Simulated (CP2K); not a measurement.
Consider 1-propanol at its PBE geometry (Å).

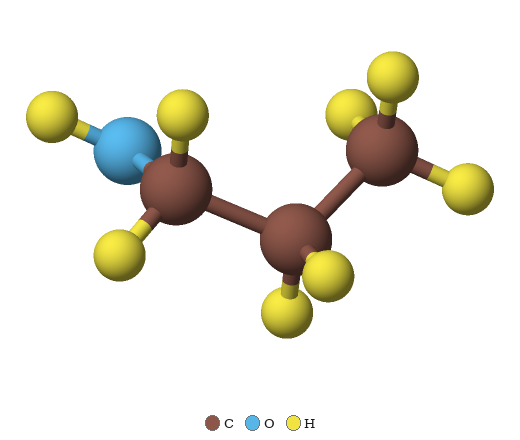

The molecule (carbon brown, oxygen blue, hydrogen yellow).

```xyz
12

C    -1.2389    0.6705    0.3838
C    -0.5195   -0.4656   -0.3471
C     0.9891   -0.2775   -0.4134
O     1.5122   -0.2944    0.9327
H    -2.3254    0.5098    0.3992
H    -1.0493    1.6369   -0.1071
H    -0.8898    0.7484    1.4210
H    -0.7301   -1.4280    0.1446
H    -0.8919   -0.5533   -1.3802
H     1.2264    0.6856   -0.9026
H     1.4463   -1.0852   -1.0122
H     2.4709   -0.1471    0.8814
```

Method: CP2K XAS_TDP, all-electron GAPW, PBEh(45%), aug-cc-pVDZ, TDA, GW2X-corrected core level, no relativity.

Where do the C K-edge lines lie, and how strong are they?

Leading lines: C1 290.50 eV, C2 289.88 eV and C3 291.04 eV. The leading line of an atom is its first one with 35 % of the strongest within 2.5 eV of its lowest line over the strength cut. Core ionisation energies at this level: C2 291.86, C3 293.44 and C1 291.73 eV.

The first six lines of each atom computed with a strength over 0.0015:

```tsv
atom	energy (eV)	states	strength, one atom	above the computed threshold
C1 (bonded to C and 3 H)	289.86	1	0.0055	
	290.50	1	0.0156	
	290.69	1	0.0085	
	290.78	1	0.0016	
	291.24	1	0.0086	
	291.70	1	0.0050	
C2 (bonded to 2 C and 2 H)	289.88	1	0.0102	
	290.57	1	0.0155	
	290.74	1	0.0023	
	291.39	1	0.0044	
	291.94	1	0.0025	yes
	292.07	1	0.0022	yes
C3 (bonded to C, O and 2 H)	291.04	1	0.0199	
	291.87	1	0.0116	
	291.98	1	0.0219	
	293.09	1	0.0120	
	293.24	1	0.0061	
	293.31	1	0.0066
```

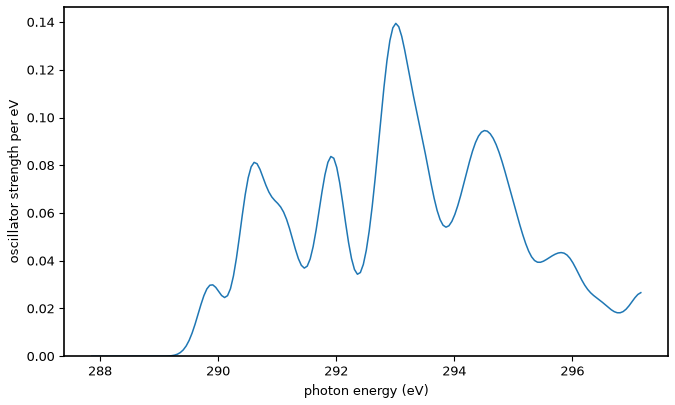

All atoms added, broadened by 0.5 eV.

Lines are vertical, at one geometry, with no vibrational structure. GW2X ionisation energies and lines can be off by 1 to 2 eV either way, and a good line position may hide errors that cancel. These values hold no scalar relativity, about 0.1 eV for C 1s. Rydberg lines, and the discretised continuum above threshold, depend on the basis and the box.

The run (CP2K, core-level spectrum, PBEh(45%), all-electron, C3H8O, 12 atoms, basis aug-cc-pVDZ) took 24 s on 2 threads of Arm Neoverse V2, shared host.

[Banner, clock and machine lines of the logs are left out without a mark of their own.]

[Logs are printed without paths, hosts, clocks, repeated set-up lines and the standing remarks that a program may print on its own settings, such as how far it seeks lower states.]

[Hosts, paths, dates, database ids (printed as entryN), source tags and the programs' standing remarks are cut or masked in the printed files.]
